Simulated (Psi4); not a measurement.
# triplet C4H2N2: levels of theory compared

Aim: a comparison of 5 runs (U-revPBE/6-31G*, UB3LYP/6-31G*, UBLYP/6-31G*, UPBE0/6-31G*, UTPSS/6-31G*) of triplet C4H2N2. 

The results are computed with Psi4 1.11.

## (1) Starting point

C4H2N2: 8 atoms, total charge 0, spin state triplet. As SMILES of the parent species, `N#C/C=C/C#N`. The shape is that of a PBE0-D4/def2-TZVP optimisation. That shape belongs to the parent species and isn't relaxed for this state.

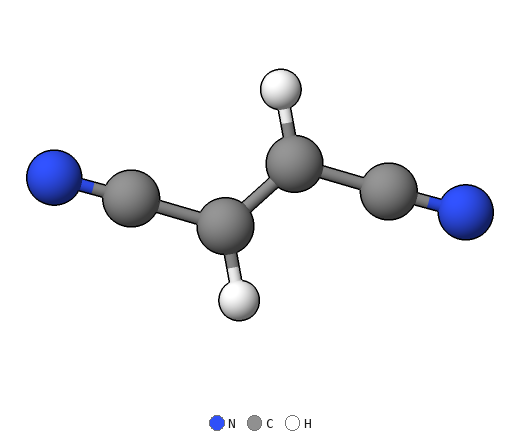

Viewed from a chosen angle; nitrogen blue, carbon grey, hydrogen white.

## (2) A single-point energy at U-revPBE/6-31G(d) (spherical functions) (run 1)

calc.dat reads:

```
memory 2200 mb

molecule molecule1 {
  0 3
  N      2.35142401    -4.65738121     2.13272601
  C      1.80257196    -2.71020741     1.32981917
  C      1.17831983    -0.29664921     0.34595216
  C     -1.17839542     0.29659252    -0.34598996
  C     -1.80260975     2.71020741    -1.32978138
  N     -2.35123504     4.65741901    -2.13272601
  H      2.70693819     1.05803876     0.17763426
  H     -2.70703267    -1.05803876    -0.17761536
  units bohr
  symmetry c1
}

set globals {
  basis                6-31G*
  reference            uks
  puream               true
  e_convergence        1e-09
  d_convergence        1e-08
  scf_type             pk
  dft_radial_points    99
  dft_spherical_points 590
  maxiter              100
}

e_tot, wfn = energy('revpbe', return_wfn=True)
```

The run is started by

```
$ psi4 -n 1 calc.dat calc.out
```

calc.out:

```text
[...]
  Running in c1 symmetry.
[...]
  Nuclear repulsion =  163.069810022346928
[...]
  Multiplicity = 3
[...]
  Nalpha       = 21
  Nbeta        = 19
[...]
    Number of basis functions: 88
[...]
   @UKS iter   1:  -262.58125652342142   -2.51005e-01   8.50534e-03 DIIS/ADIIS
[...]
   @UKS iter  15:  -262.88466958499845   -4.43379e-12   4.27090e-09 DIIS
[...]
   @S^2 Observed:                2.012050810E+00
[...]
    Orbital Energies [Eh]
    ---------------------
    Alpha Occupied:
       1A    -14.044575     2A    -14.044569     3A     -9.987699
       4A     -9.987168     5A     -9.970867     6A     -9.970834
       7A     -0.871911     8A     -0.866922     9A     -0.801792
      10A     -0.661042    11A     -0.529125    12A     -0.507350
      13A     -0.422682    14A     -0.400993    15A     -0.358055
      16A     -0.341066    17A     -0.334857    18A     -0.329811
      19A     -0.324311    20A     -0.300994    21A     -0.158162
    Alpha Virtual:
      22A     -0.031330    23A     -0.026568    24A      0.014812
      25A      0.053807    26A      0.068583    27A      0.099082
[...]
  @UKS Final Energy:  -262.88466958499845
   => Energetics <=
    Nuclear Repulsion Energy =            163.0698100223469282
    One-Electron Energy =                -676.0645963442336779
    Two-Electron Energy =                 286.2242499752521780
    DFT Exchange-Correlation Energy =     -36.1141332383638556
    Empirical Dispersion Energy =           0.0000000000000000
    VV10 Nonlocal Energy =                  0.0000000000000000
    Total Energy =                       -262.8846695849984485
[...]
 Multipole Moments:
 ------------------------------------------------------------------------------------
     Multipole            Electronic (a.u.)      Nuclear  (a.u.)        Total (a.u.)
 ------------------------------------------------------------------------------------
 L = 1.  Multiply by 2.5417464519 to convert [e a0] to [Debye]
 Dipole X            :         -0.0000061           -0.0000623           -0.0000683
 Dipole Y            :         -0.0000163            0.0000019           -0.0000144
 Dipole Z            :          0.0000121            0.0000091            0.0000213
 Magnitude           :                                                    0.0000730
[...]
```

Run time: 17 s. Hardware: 1 thread of AMD EPYC 9R45 (Zen 5), shared host; peak memory 1.2 GiB.

## (3) Energy and gradient at UB3LYP/6-31G(d) (spherical functions) (run 2)

job.json reads:

```json
{
  "schema_name": "qcschema_input",
  "schema_version": 1,
  "molecule": {
    "schema_name": "qcschema_molecule",
    "schema_version": 2,
    "symbols": ["N", "C", "C", "C", "C", "N", "H", "H"],
    "geometry": [2.35142401, -4.65738121, 2.13272601, 1.80257196, -2.71020741, 1.32981917, 1.17831983, -0.29664921, 0.34595216, -1.17839542, 0.29659252, -0.34598996, -1.80260975, 2.71020741, -1.32978138, -2.35123504, 4.65741901, -2.13272601, 2.70693819, 1.05803876, 0.17763426, -2.70703267, -1.05803876, -0.17761536],
    "molecular_charge": 0,
    "molecular_multiplicity": 3,
    "fix_symmetry": "c1"
  },
  "driver": "gradient",
  "model": {
    "method": "b3lyp",
    "basis": "6-31G*"
  },
  "keywords": {
    "reference": "uks",
    "puream": true,
    "e_convergence": 1e-09,
    "d_convergence": 1e-08,
    "scf_type": "pk",
    "dft_radial_points": 99,
    "dft_spherical_points": 590,
    "maxiter": 100,
    "scf_properties": ["MAYER_INDICES", "MULLIKEN_CHARGES", "DIPOLE"]
  }
}
```

The run is started by

```
$ psi4 --qcschema job.json -n 1 --memory 2200MB
```

stdout:

```text
[...]
  Running in c1 symmetry.
[...]
  Nuclear repulsion =  163.069810022346928
[...]
  Multiplicity = 3
[...]
  Nalpha       = 21
  Nbeta        = 19
[...]
    Number of basis functions: 88
[...]
   @UKS iter   1:  -262.68670555380498   -4.72019e-01   7.93889e-03 ADIIS/DIIS
[...]
   @UKS iter  15:  -262.94432118810704   -3.86535e-12   9.15898e-09 DIIS
[...]
   @S^2 Observed:                2.024946995E+00
[...]
  @UKS Final Energy:  -262.94432118810704
   => Energetics <=
    Nuclear Repulsion Energy =            163.0698100223469282
    One-Electron Energy =                -676.0029202846355929
    Two-Electron Energy =                 279.2506994534572300
    DFT Exchange-Correlation Energy =     -29.2619103792756370
    Empirical Dispersion Energy =           0.0000000000000000
    VV10 Nonlocal Energy =                  0.0000000000000000
    Total Energy =                       -262.9443211881070965
[...]
 Multipole Moments:
 ------------------------------------------------------------------------------------
     Multipole            Electronic (a.u.)      Nuclear  (a.u.)        Total (a.u.)
 ------------------------------------------------------------------------------------
 L = 1.  Multiply by 2.5417464519 to convert [e a0] to [Debye]
 Dipole X            :         -0.0000100           -0.0000623           -0.0000723
 Dipole Y            :         -0.0000184            0.0000019           -0.0000165
 Dipole Z            :          0.0000114            0.0000091            0.0000205
 Magnitude           :                                                    0.0000769
[...]
  -Total Gradient:
     Atom            X                  Y                   Z
    ------   -----------------  -----------------  -----------------
       1       -0.017407114064     0.066484862726    -0.027143766823
       2        0.021810435761    -0.096456013573     0.038678164271
       3       -0.144981263162     0.066545039686    -0.053229706387
       4        0.144979362329    -0.066553427493     0.053228318663
       5       -0.021810644816     0.096468856978    -0.038679997893
       6        0.017405019192    -0.066494369822     0.027146892460
       7       -0.001674937734     0.000854653024    -0.000645117409
       8        0.001679145267    -0.000849600812     0.000645214154
[...]
```

The result, in JSON:

```text
{
 "driver": "gradient",
 "model": {
  "method": "b3lyp",
  "basis": "6-31G*"
 },
 "success": true,
 "return_result": [-0.01740711406405754, 0.066484862725806, -0.027143766822667226, 0.021810435760710484, -0.09645601357312034, 0.03867816427120524, -0.14498126316176613, 0.06654503968557182, -0.05322970638675743, 0.14497936232928418, -0.06655342749326318, 0.0532283186629768, -0.021810644816456642, 0.09646885697816987, -0.0386799978928587, 0.017405019191735482, -0.06649436982168466, 0.027146892459617156, -0.0016749377337168525, 0.0008546530236837047, -0.0006451174088731131, 0.001679145267470289, -0.0008496008120759957, 0.0006452141544534412],
 "properties": {
  "calcinfo_nbasis": 88,
  "calcinfo_nmo": 88,
  "calcinfo_nalpha": 21,
  "calcinfo_nbeta": 19,
  "calcinfo_natom": 8,
  "nuclear_repulsion_energy": 163.06981002234693,
  "return_energy": -262.94432118810704,
  "return_gradient": [-0.01740711406405754, 0.066484862725806, -0.027143766822667226, 0.021810435760710484, -0.09645601357312034, 0.03867816427120524, -0.14498126316176613, 0.06654503968557182, -0.05322970638675743, 0.14497936232928418, -0.06655342749326318, 0.0532283186629768, -0.021810644816456642, 0.09646885697816987, -0.0386799978928587, 0.017405019191735482, -0.06649436982168466, 0.027146892459617156, -0.0016749377337168525, 0.0008546530236837047, -0.0006451174088731131, 0.001679145267470289, -0.0008496008120759957, 0.0006452141544534412],
  "scf_one_electron_energy": -676.0029202846356,
  "scf_two_electron_energy": 279.25069945345723,
  "scf_xc_energy": -29.261910379275637,
  "scf_dipole_moment": [-7.227367524231809e-05, -1.652798605605854e-05, 2.0506549201437796e-05],
  "scf_total_energy": -262.94432118810704,
  "scf_total_gradient": [-0.01740711406405754, 0.066484862725806, -0.027143766822667226, 0.021810435760710484, -0.09645601357312034, 0.03867816427120524, -0.14498126316176613, 0.06654503968557182, -0.05322970638675743, 0.14497936232928418, -0.06655342749326318, 0.0532283186629768, -0.021810644816456642, 0.09646885697816987, -0.0386799978928587, 0.017405019191735482, -0.06649436982168466, 0.027146892459617156, -0.0016749377337168525, 0.0008546530236837047, -0.0006451174088731131, 0.001679145267470289, -0.0008496008120759957, 0.0006452141544534412],
  "scf_iterations": 15
 }
}
```

It took 20 s on 1 thread of AMD EPYC 9R45 (Zen 5), shared host; peak memory 1.2 GiB.

Run 3 isn't shown in full; the table further down has it.

## (4) Energy and gradient at UPBE0/6-31G(d) (spherical functions) (run 4)

c4h2n2.py reads:

```python
import psi4

psi4.set_memory('2200 MB')
psi4.set_num_threads(1)
psi4.core.set_output_file('run.log', False)

mol = psi4.geometry("""
0 3
N      1.244320    -2.464580     1.128590
C      0.953880    -1.434180     0.703710
C      0.623540    -0.156980     0.183070
C     -0.623580     0.156950    -0.183090
C     -0.953900     1.434180    -0.703690
N     -1.244220     2.464600    -1.128590
H      1.432450     0.559890     0.094000
H     -1.432500    -0.559890    -0.093990
symmetry c1
no_reorient
no_com
""")

psi4.set_options({
    'basis': '6-31G*',
    'reference': 'uks',
    'puream': True,
    'e_convergence': 1e-09,
    'd_convergence': 1e-08,
    'scf_type': 'pk',
    'dft_radial_points': 99,
    'dft_spherical_points': 590,
    'maxiter': 100,
})

energy_value, wavefunction = psi4.gradient('pbe0', return_wfn=True)
psi4.oeprop(wavefunction, 'MAYER_INDICES', 'DIPOLE', 'LOWDIN_CHARGES', title='PBE0')
print('gradient / Eh bohr^-1')
print(energy_value.np.round(6))
print(f'energy = {wavefunction.energy():.10f} Eh')
for k, v in sorted(psi4.core.scalar_variables().items()):
    print(f'{k:45s} {v:18.10f}')
```

The run is started by

```
$ python c4h2n2.py
```

run.log:

```text
[...]
  Running in c1 symmetry.
[...]
  Nuclear repulsion =  163.069810007038711
[...]
  Multiplicity = 3
[...]
  Nalpha       = 21
  Nbeta        = 19
[...]
    Number of basis functions: 88
[...]
   @UKS iter   1:  -262.42489800401199   -5.47806e-01   7.13229e-03 ADIIS/DIIS
[...]
   @UKS iter  16:  -262.63456283266845   -3.24007e-12   4.11983e-09 DIIS
[...]
   @S^2 Observed:                2.033110998E+00
[...]
  @UKS Final Energy:  -262.63456283266845
   => Energetics <=
    Nuclear Repulsion Energy =            163.0698100070387113
    One-Electron Energy =                -675.8705784990795564
    Two-Electron Energy =                 277.3770044338922389
    DFT Exchange-Correlation Energy =     -27.2107987745199260
    Empirical Dispersion Energy =           0.0000000000000000
    VV10 Nonlocal Energy =                  0.0000000000000000
    Total Energy =                       -262.6345628326684505
[...]
  -Total Gradient:
     Atom            X                  Y                   Z
    ------   -----------------  -----------------  -----------------
       1       -0.015934427103     0.061329583912    -0.025014029931
       2        0.021200415619    -0.093601769055     0.037541083132
       3       -0.147453843379     0.068281715805    -0.054351040168
       4        0.147451947150    -0.068290224900     0.054349659646
       5       -0.021201390534     0.093614746850    -0.037542820973
       6        0.015933019554    -0.061339175831     0.025017108215
       7       -0.001723684476     0.001003251164    -0.000707810144
       8        0.001727964577    -0.000998129921     0.000707851303
[...]
 Multipole Moments:
 ------------------------------------------------------------------------------------
     Multipole            Electronic (a.u.)      Nuclear  (a.u.)        Total (a.u.)
 ------------------------------------------------------------------------------------
 L = 1.  Multiply by 2.5417464519 to convert [e a0] to [Debye]
 Dipole X            :         -0.0006203            0.0005480           -0.0000723
 Dipole Y            :          0.0000589           -0.0000756           -0.0000167
 Dipole Z            :          0.0000018            0.0000189            0.0000207
 Magnitude           :                                                    0.0000770
[...]
```

The script printed:

```text
gradient / Eh bohr^-1
[[-0.015934  0.06133  -0.025014]
 [ 0.0212   -0.093602  0.037541]
 [-0.147454  0.068282 -0.054351]
 [ 0.147452 -0.06829   0.05435 ]
 [-0.021201  0.093615 -0.037543]
 [ 0.015933 -0.061339  0.025017]
 [-0.001724  0.001003 -0.000708]
 [ 0.001728 -0.000998  0.000708]]
energy = -262.6345628327 Eh
CURRENT ENERGY                                   -262.6345628327
CURRENT REFERENCE ENERGY                         -262.6345628327
DD SOLVATION ENERGY                                 0.0000000000
DFT FUNCTIONAL TOTAL ENERGY                      -262.6345628327
DFT TOTAL ENERGY                                 -262.6345628327
DFT VV10 ENERGY                                     0.0000000000
DFT XC ENERGY                                     -27.2107987745
GRID ELECTRONS ALPHA                               20.9999999298
GRID ELECTRONS BETA                                18.9999998958
GRID ELECTRONS TOTAL                               39.9999998256
NUCLEAR REPULSION ENERGY                          163.0698100070
ONE-ELECTRON ENERGY                              -675.8705784991
PCM POLARIZATION ENERGY                             0.0000000000
PE ENERGY                                           0.0000000000
SCF ITERATION ENERGY                             -262.6345628327
SCF ITERATIONS                                     16.0000000000
SCF TOTAL ENERGY                                 -262.6345628327
TWO-ELECTRON ENERGY                               277.3770044339
XC GRID RADIAL POINTS                              99.0000000000
XC GRID SPHERICAL POINTS                          590.0000000000
XC GRID TOTAL POINTS                           435439.0000000000
```

Run time: 21 s. Hardware: 1 thread of AMD EPYC 9R45 (Zen 5), shared host; peak memory 1.2 GiB.

## (5) A single-point energy at UTPSS/6-31G(d) (spherical functions) (run 5)

input.json reads:

```json
{
 "schema_name": "qcschema_input",
 "schema_version": 1,
 "molecule": {
  "schema_name": "qcschema_molecule",
  "schema_version": 2,
  "symbols": ["N", "C", "C", "C", "C", "N", "H", "H"],
  "geometry": [2.35142401, -4.65738121, 2.13272601, 1.80257196, -2.71020741, 1.32981917, 1.17831983, -0.29664921, 0.34595216, -1.17839542, 0.29659252, -0.34598996, -1.80260975, 2.71020741, -1.32978138, -2.35123504, 4.65741901, -2.13272601, 2.70693819, 1.05803876, 0.17763426, -2.70703267, -1.05803876, -0.17761536],
  "molecular_charge": 0,
  "molecular_multiplicity": 3,
  "fix_symmetry": "c1",
  "fix_com": true,
  "fix_orientation": true
 },
 "driver": "energy",
 "model": {
  "method": "tpss",
  "basis": "6-31G*"
 },
 "keywords": {
  "reference": "uks",
  "puream": true,
  "e_convergence": 1e-09,
  "d_convergence": 1e-08,
  "scf_type": "pk",
  "dft_radial_points": 99,
  "dft_spherical_points": 590,
  "maxiter": 100,
  "scf_properties": ["DIPOLE", "WIBERG_LOWDIN_INDICES", "LOWDIN_CHARGES"]
 }
}
```

The run is started by

```
$ psi4 --qcschema input.json -n 1 --memory 2200MB
```

stdout:

```text
[...]
  Running in c1 symmetry.
[...]
  Nuclear repulsion =  163.069810022346928
[...]
  Multiplicity = 3
[...]
  Nalpha       = 21
  Nbeta        = 19
[...]
    Number of basis functions: 88
[...]
   @UKS iter   1:  -262.70376402495145   -3.03759e-01   8.36586e-03 ADIIS/DIIS
[...]
   @UKS iter  16:  -262.99515829485114   -7.95808e-13   6.70779e-09 DIIS
[...]
   @S^2 Observed:                2.016644849E+00
[...]
    Orbital Energies [Eh]
    ---------------------
    Alpha Occupied:
       1A    -14.153882     2A    -14.153877     3A    -10.082466
       4A    -10.081898     5A    -10.062922     6A    -10.062900
       7A     -0.888492     8A     -0.883184     9A     -0.817501
      10A     -0.673714    11A     -0.539407    12A     -0.514043
      13A     -0.431764    14A     -0.409112    15A     -0.363915
      16A     -0.350209    17A     -0.343521    18A     -0.334328
      19A     -0.328681    20A     -0.307522    21A     -0.163111
    Alpha Virtual:
      22A     -0.028669    23A     -0.023907    24A      0.017033
      25A      0.056290    26A      0.075310    27A      0.105292
[...]
  @UKS Final Energy:  -262.99515829485114
   => Energetics <=
    Nuclear Repulsion Energy =            163.0698100223469282
    One-Electron Energy =                -676.0791140756658706
    Two-Electron Energy =                 286.2576998234906114
    DFT Exchange-Correlation Energy =     -36.2435540650227850
    Empirical Dispersion Energy =           0.0000000000000000
    VV10 Nonlocal Energy =                  0.0000000000000000
    Total Energy =                       -262.9951582948511373
[...]
 Multipole Moments:
 ------------------------------------------------------------------------------------
     Multipole            Electronic (a.u.)      Nuclear  (a.u.)        Total (a.u.)
 ------------------------------------------------------------------------------------
 L = 1.  Multiply by 2.5417464519 to convert [e a0] to [Debye]
 Dipole X            :         -0.0006176            0.0005480           -0.0000696
 Dipole Y            :          0.0000602           -0.0000755           -0.0000153
 Dipole Z            :          0.0000022            0.0000188            0.0000210
 Magnitude           :                                                    0.0000743
[...]
```

The result, in JSON:

```text
{
 "driver": "energy",
 "model": {
  "method": "tpss",
  "basis": "6-31G*"
 },
 "success": true,
 "return_result": -262.99515829485114,
 "properties": {
  "calcinfo_nbasis": 88,
  "calcinfo_nmo": 88,
  "calcinfo_nalpha": 21,
  "calcinfo_nbeta": 19,
  "calcinfo_natom": 8,
  "nuclear_repulsion_energy": 163.06981002234693,
  "return_energy": -262.99515829485114,
  "scf_one_electron_energy": -676.0791140756659,
  "scf_two_electron_energy": 286.2576998234906,
  "scf_xc_energy": -36.243554065022785,
  "scf_dipole_moment": [-6.955293839494558e-05, -1.529778154968353e-05, 2.1020268019311672e-05],
  "scf_total_energy": -262.99515829485114,
  "scf_iterations": 16
 }
}
```

It took 51 s on 1 thread of AMD EPYC 9R45 (Zen 5), shared host; peak memory 1.5 GiB.

## (6) Overview of the runs

```
run                                  level      task  energy (Eh)  dipole moment (D)  HOMO energy (eV)   ⟨S²⟩  wall time
  1  U-revPBE/6-31G* (spherical functions)    energy  -262.884670               0.00             -4.30  2.012       17 s
  2    UB3LYP/6-31G* (spherical functions)  gradient  -262.944321               0.00             -5.24  2.025       20 s
  3     UBLYP/6-31G* (spherical functions)  gradient  -262.869892               0.00             -4.08  2.010       20 s
  4     UPBE0/6-31G* (spherical functions)  gradient  -262.634563               0.00             -5.62  2.033       21 s
  5     UTPSS/6-31G* (spherical functions)    energy  -262.995158               0.00             -4.44  2.017       51 s
```

## (7) Summary of results

| quantity | value |
| --- | --- |
| run 5: total energy | -262.99516 Eh |
| run 5: dipole moment | 0.00 D |
| run 5: HOMO energy (highest over α and β) | -4.44 eV |
| run 5: ⟨S²⟩ | 2.017 |

Totals of different functionals can't be ranked against each other. All runs together took 2.2 min, the longest 51 s.
